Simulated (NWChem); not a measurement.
## CH$_{3}$AlO: property calculation (part 1 of 3)

- system: CH$_{3}$AlO (Al(CO)H3)
- method: revPBE0/6-31++G**, UKS (NWChem 7.3.0)

The geometry comes from this level: GFN2-xTB.

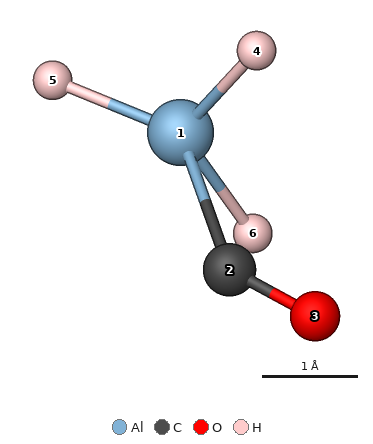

Figure 1. The structure as given in the input (ball-and-stick view, seen at a tilt; atoms are numbered from 1 in the order of the input). Sticks mark near contacts.

### The input
```
start calc
memory total 2200 mb
geometry units angstrom
   zmatrix
     Al
     C 1 r2
     O 2 r3 1 a3
     H 1 r4 2 a4 3 d4
     H 1 r5 4 a5 2 d5
     H 1 r6 5 a6 4 d6
   variables
     r2 2.093612
     r3 1.1255
     a3 141.15539
     r4 1.576752
     a4 78.41573
     d4 -62.07753
     r5 1.544892
     a5 118.13175
     d5 133.5215
     r6 1.576944
     a6 118.13178
     d6 -157.66105
   end
end
basis
   Al library 6-31++G**
   C library 6-31++G**
   O library 6-31++G**
   H library 6-31++G**
end
dft
   xc revpbe 0.75 cpbe96 1.0 hfexch 0.25
   mult 1
   odft
   grid medium
   mulliken
   noprint "final vectors analysis"
end
property
   efieldgrad
   octupole
   quadrupole
   mulliken
end
set lindep:tol 1e-07
task dft property
```

Launch command:
```bash
nwchem calc.nw > calc.out
```

### The program's output
```
Northwest Computational Chemistry Package (NWChem) 7.3.0
             --------------------------------------------------------

           Job information
           ---------------

    nwchem branch   = 7.3.0
    use scalapack   = T
    input           = calc.nw
    prefix          = calc.
    data base       = ./calc.db
    status          = startup
    nproc           =        1

           Memory information
           ------------------

    heap     =     72089598 doubles =      550.0 Mbytes
    stack    =     72089595 doubles =      550.0 Mbytes
    global   =    144179200 doubles =     1100.0 Mbytes (distinct from heap & stack)
    total    =    288358393 doubles =     2200.0 Mbytes
    verify   = yes
    hardfail = no

           Directory information
           ---------------------

  0 permanent = .
  0 scratch   = .

                                NWChem Input Module
                                -------------------

 Scaling coordinates for geometry "geometry" by  1.889725989
 (inverse scale =  0.529177249)

 C1  symmetry detected

                             Geometry "geometry" -> ""
                             -------------------------

 Output coordinates in angstroms (scale by  1.889725989 to convert to a.u.)

  No.       Tag          Charge          X              Y              Z
 ---- ---------------- ---------- -------------- -------------- --------------
    1 Al                  13.0000     0.00035933    -1.21210494     0.04434378
    2 C                    6.0000    -0.00298998     0.83911632    -0.37481169
    3 O                    8.0000     0.00114864     1.83929844     0.14129766
    4 H                    1.0000     1.37029756    -0.75707817     0.67866765
    5 H                    1.0000    -0.00815785    -2.47987432    -0.83848098
    6 H                    1.0000    -1.35806024    -0.75476870     0.70183310

      Atomic Mass
      -----------

      Al                26.981540
      C                 12.000000
      O                 15.994910
      H                  1.007825

 Effective nuclear repulsion energy (a.u.)      81.5172504623

            Nuclear Dipole moment (a.u.)
            ----------------------------
        X                 Y               Z
 ---------------- ---------------- ----------------
    -0.0000000000     0.0000000000     0.0000000000

                                Z-matrix (user)
                                --------

 Units are Angstrom for bonds and degrees for angles

      Type          Name      I     J     K     L     M      Value
      ----------- --------  ----- ----- ----- ----- ----- ----------
    1 Stretch      r2          2     1                       2.09361
    2 Stretch      r3          3     2                       1.12550
    3 Bend         a3          3     2     1               141.15539
    4 Stretch      r4          4     1                       1.57675
    5 Bend         a4          4     1     2                78.41573
    6 Torsion      d4          4     1     2     3         -62.07753
    7 Stretch      r5          5     1                       1.54489
    8 Bend         a5          5     1     4               118.13175
    9 Torsion      d5          5     1     4     2         133.52150
   10 Stretch      r6          6     1                       1.57694
   11 Bend         a6          6     1     5               118.13178
   12 Torsion      d6          6     1     5     4        -157.66105

            XYZ format geometry
            -------------------
     6
 geometry
 Al                    0.00035933    -1.21210494     0.04434378
 C                    -0.00298998     0.83911632    -0.37481169
 O                     0.00114864     1.83929844     0.14129766
 H                     1.37029756    -0.75707817     0.67866765
 H                    -0.00815785    -2.47987432    -0.83848098
 H                    -1.35806024    -0.75476870     0.70183310

 ==============================================================================
                                internuclear distances
 ------------------------------------------------------------------------------
       center one      |      center two      | atomic units |  angstroms
 ------------------------------------------------------------------------------
    2 C                |   1 Al               |     3.95635  |     2.09361
    3 O                |   2 C                |     2.12689  |     1.12550
    4 H                |   1 Al               |     2.97963  |     1.57675
    5 H                |   1 Al               |     2.91942  |     1.54489
    6 H                |   1 Al               |     2.97999  |     1.57694
 ------------------------------------------------------------------------------
                         number of included internuclear distances:          5
 ==============================================================================

 ==============================================================================
                                 internuclear angles
 ------------------------------------------------------------------------------
        center 1       |       center 2       |       center 3       |  degrees
 ------------------------------------------------------------------------------
    2 C                |   1 Al               |   4 H                |    78.42
    2 C                |   1 Al               |   5 H                |   133.60
    2 C                |   1 Al               |   6 H                |    78.34
    4 H                |   1 Al               |   5 H                |   118.13
    4 H                |   1 Al               |   6 H                |   119.80
    5 H                |   1 Al               |   6 H                |   118.13
    1 Al               |   2 C                |   3 O                |   141.16
 ------------------------------------------------------------------------------
                            number of included internuclear angles:          7
 ==============================================================================

                      Basis "ao basis" -> "" (cartesian)
                      -----
  [basis functions not shown]

 Summary of "ao basis" -> "" (cartesian)
 ------------------------------------------------------------------------------
       Tag                 Description            Shells   Functions and Types
 ---------------- ------------------------------  ------  ---------------------
 Al                        6-31++G**                10       23   5s4p1d
 C                         6-31++G**                 8       19   4s3p1d
 O                         6-31++G**                 8       19   4s3p1d
 H                         6-31++G**                 4        6   3s1p

  pbe96 is a nonlocal functional; adding pw91lda local functional.
                              NWChem Property Module
                              ----------------------

  itol2e modified to match energy
  convergence criterion.

                                 NWChem DFT Module
                                 -----------------

 Summary of "ao basis" -> "ao basis" (cartesian)
 ------------------------------------------------------------------------------
       Tag                 Description            Shells   Functions and Types
 ---------------- ------------------------------  ------  ---------------------
 Al                        6-31++G**                10       23   5s4p1d
 C                         6-31++G**                 8       19   4s3p1d
 O                         6-31++G**                 8       19   4s3p1d
 H                         6-31++G**                 4        6   3s1p

  Caching 1-el integrals
  itol2e modified to match energy
  convergence criterion.

            General Information
            -------------------
          SCF calculation type: DFT
          Wavefunction type:  spin polarized.
          No. of atoms     :     6
          No. of electrons :    30
           Alpha electrons :    15
            Beta electrons :    15
          Charge           :     0
          Spin multiplicity:     1
          Use of symmetry is: off; symmetry adaption is: off
          Maximum number of iterations:  50
          AO basis - number of functions:    79
                     number of shells:    38
          Convergence on energy requested:  1.00D-07
          Convergence on density requested:  1.00D-05
          Convergence on gradient requested:  5.00D-04

              XC Information
              --------------
                     Hartree-Fock (Exact) Exchange  0.250
                        RevPBE Exchange Functional  0.750
            Perdew 1991 LDA Correlation Functional  1.000 local
           PerdewBurkeErnz. Correlation Functional  1.000 non-local

             Grid Information
             ----------------
          Grid used for XC integration:  fine
          Radial quadrature: Mura-Knowles
          Angular quadrature: Lebedev.
          Tag              B.-S. Rad. Rad. Pts. Rad. Cut. Ang. Pts.
          ---              ---------- --------- --------- ---------
          Al                  1.25      123          12.0       770
          C                   0.70       70          14.0       590
          O                   0.60       70          15.0       590
          H                   0.35       60          14.0       590
          Grid pruning is: on
          Number of quadrature shells:   443
          Spatial weights used:  Erf1

          Convergence Information
          -----------------------
          Convergence aids based upon iterative change in
          total energy or number of iterations.
          Levelshifting, if invoked, occurs when the
          HOMO/LUMO gap drops below (HL_TOL):  1.00D-02
          DIIS, if invoked, will attempt to extrapolate
          using up to (NFOCK): 10 stored Fock matrices.

                    Damping( 0%)  Levelshifting(0.5)       DIIS
                  --------------- ------------------- ---------------
          dE  on:    start            ASAP                start
          dE off:    2 iters         50 iters            50 iters

      Screening Tolerance Information
      -------------------------------
          Density screening/tol_rho:  1.00D-11
          AO Gaussian exp screening on grid/accAOfunc:  16
          CD Gaussian exp screening on grid/accCDfunc:  20
          XC Gaussian exp screening on grid/accXCfunc:  20
          Schwarz screening/accCoul:  1.00D-08

 Setting tolerance for linear dependence to 1.00D-07

      Superposition of Atomic Density Guess
      -------------------------------------

 Sum of atomic energies:        -355.77548765

      Non-variational initial energy
      ------------------------------

 Total energy =    -356.577559
 1-e energy   =    -653.049542
 2-e energy   =     214.954732
 HOMO         =      -0.339435
 LUMO         =      -0.017321

   Time after variat. SCF:      0.3

     ---------------------------------------------
      Total Density - Mulliken Population Analysis
     ---------------------------------------------

    Atom       Charge   Shell Charges
 -----------   ------   -------------------------------------------------------
    1 Al  13    12.54   2.00  2.00  5.97  0.90  1.17  0.15  0.11  0.13 -0.02  0.12
    2 C    6     5.46   2.00  0.80  1.27  0.80  0.39  0.11  0.05  0.04
    3 O    8     8.39   2.00  0.96  2.97  0.89  1.59 -0.05  0.01  0.03
    4 H    1     1.22   0.48  0.70  0.03  0.00
    5 H    1     1.19   0.48  0.67  0.02  0.00
    6 H    1     1.22   0.48  0.70  0.03  0.00

     --------------------------------------------
      Spin Density - Mulliken Population Analysis
     --------------------------------------------

    Atom       Charge   Shell Charges
 -----------   ------   -------------------------------------------------------
    1 Al  13     0.00   0.00  0.00  0.00  0.00  0.00  0.00  0.00  0.00  0.00  0.00
    2 C    6     0.00   0.00  0.00  0.00  0.00  0.00  0.00  0.00  0.00
    3 O    8     0.00   0.00  0.00  0.00  0.00  0.00  0.00  0.00  0.00
    4 H    1     0.00   0.00  0.00  0.00  0.00
    5 H    1     0.00   0.00  0.00  0.00  0.00
    6 H    1     0.00   0.00  0.00  0.00  0.00
   Time prior to 1st pass:      0.3

 Grid_pts file          = ./calc.gridpts.0
 Record size in doubles =  12289        No. of grid_pts per rec  =   3070
 Max. records in memory =    124        Max. recs in file   = *********

           Memory utilization after 1st SCF pass:
           Heap Space remaining (MW):       37.01            37007366
          Stack Space remaining (MW):       72.09            72088716

   convergence    iter        energy       DeltaE   RMS-Dens  Diis-err    time
 ---------------- ----- ----------------- --------- --------- ---------  ------
 d= 0,ls=0.0,diis     1   -357.3237333113 -4.39D+02  7.26D-03  1.36D-01     1.7
                                                     7.26D-03  1.36D-01
 d= 0,ls=0.0,diis     2   -357.1765914229  1.47D-01  4.31D-03  5.60D-01     3.0
                                                     4.31D-03  5.60D-01
 d= 0,ls=0.0,diis     3   -357.3887041184 -2.12D-01  9.80D-04  9.32D-03     4.3
                                                     9.80D-04  9.32D-03
 d= 0,ls=0.0,diis     4   -357.3921553923 -3.45D-03  3.39D-04  9.32D-04     5.6
                                                     3.39D-04  9.32D-04
 d= 0,ls=0.0,diis     5   -357.3926935054 -5.38D-04  5.67D-05  8.65D-06     6.9
                                                     5.67D-05  8.65D-06
  Resetting Diis
 d= 0,ls=0.0,diis     6   -357.3927004856 -6.98D-06  9.40D-06  2.77D-07     8.3
                                                     9.40D-06  2.77D-07
 d= 0,ls=0.0,diis     7   -357.3927006819 -1.96D-07  1.71D-06  7.99D-09     9.6
                                                     1.71D-06  7.99D-09
 d= 0,ls=0.0,diis     8   -357.3927006838 -1.90D-09  7.44D-07  7.27D-09    11.0
                                                     7.44D-07  7.27D-09

         Total DFT energy =     -357.392700683781
      One electron energy =     -654.278259197029
           Coulomb energy =      248.916923952257
    Exchange-Corr. energy =      -33.548615901304
 Nuclear repulsion energy =       81.517250462295

 Numeric. integr. density =       30.000000896715

     Total iterative time =     10.7s

     ---------------------------------------------
      Total Density - Mulliken Population Analysis
     ---------------------------------------------

    Atom       Charge   Shell Charges
 -----------   ------   -------------------------------------------------------
    1 Al  13    12.56   2.00  1.99  5.96  0.89  1.40  0.04 -0.04  0.18 -0.01  0.15
    2 C    6     5.85   1.99  0.82  1.67  0.75  0.44  0.07  0.06  0.05
    3 O    8     8.09   1.99  0.94  2.84  0.95  1.37 -0.02 -0.02  0.03
    4 H    1     1.17   0.48  0.66  0.03  0.00
    5 H    1     1.15   0.49  0.63  0.03  0.00
    6 H    1     1.17   0.48  0.66  0.03  0.00

     --------------------------------------------
      Spin Density - Mulliken Population Analysis
     --------------------------------------------

    Atom       Charge   Shell Charges
 -----------   ------   -------------------------------------------------------
    1 Al  13    -0.00   0.00 -0.00  0.00  0.00  0.00  0.00  0.00 -0.00 -0.00 -0.00
    2 C    6    -0.00  -0.00  0.00  0.00 -0.00 -0.00  0.00  0.00  0.00
    3 O    8     0.00   0.00 -0.00 -0.00  0.00  0.00  0.00  0.00 -0.00
    4 H    1     0.00  -0.00 -0.00  0.00  0.00
    5 H    1     0.00  -0.00 -0.00  0.00 -0.00
    6 H    1     0.00  -0.00  0.00  0.00  0.00

     -------------------------------------------
      Total Density - Lowdin Population Analysis
     -------------------------------------------

    Atom       Charge   Shell Charges
 -----------   ------   -------------------------------------------------------
    1 Al  13    12.84   2.00  1.97  5.89  0.31  1.23  0.17  0.44  0.08  0.15  0.58
    2 C    6     5.83   1.97  0.43  1.48  0.34  0.75  0.08  0.18  0.59
    3 O    8     8.13   1.98  0.73  2.66  0.40  1.46  0.13  0.26  0.52
    4 H    1     1.06   0.47  0.51  0.08  0.01
    5 H    1     1.07   0.47  0.51  0.08  0.01
    6 H    1     1.06   0.47  0.51  0.08  0.01

     ------------------------------------------
      Spin Density - Lowdin Population Analysis
     ------------------------------------------
```

The NWChem run behind this (6 atoms in its input) took 12 s of wall time on one thread of AMD EPYC 7B13 (Zen 3). The host was shared with other jobs.
